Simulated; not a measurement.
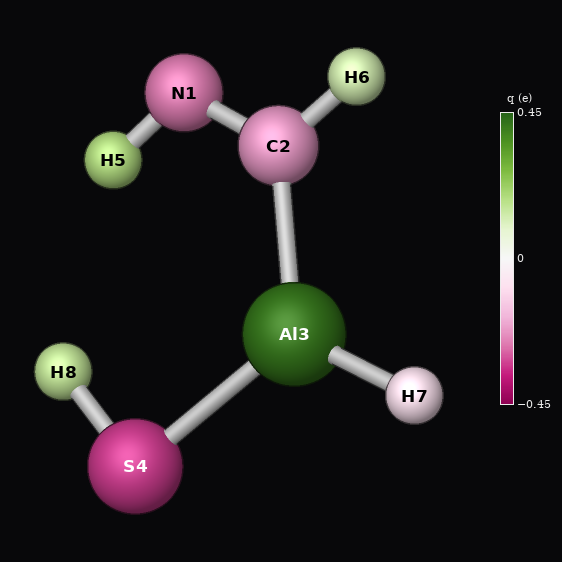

Atoms are coloured by their Mulliken charges. Computed geometry: PBE0-D4/def2-TZVP optimisation. No frequency run is at hand to confirm it as a minimum. Properties computed with RKS PBE0-D4/def2-TZVP.

Which atom carries the highest charge (most positive or least negative)?

Answer. Al3 (0.41 e).

And the lowest?

Answer. S4 (−0.32 e).

Give the Mulliken charges atom by atom.

```csv
atom,value (e)
N1,−0.26
C2,−0.22
Al3,0.41
S4,−0.32
H5,0.18
H6,0.13
H7,−0.08
H8,0.16
```

Mulliken values depend strongly on the basis set and can even reverse the polarity of a bond.

Timing: the PBE0-D4/def2-TZVP run behind this (8 atoms in its input) took 31 s (wall time) on 2 threads of Arm Neoverse V2. The host was shared, so the time is rough. The program was a development build.
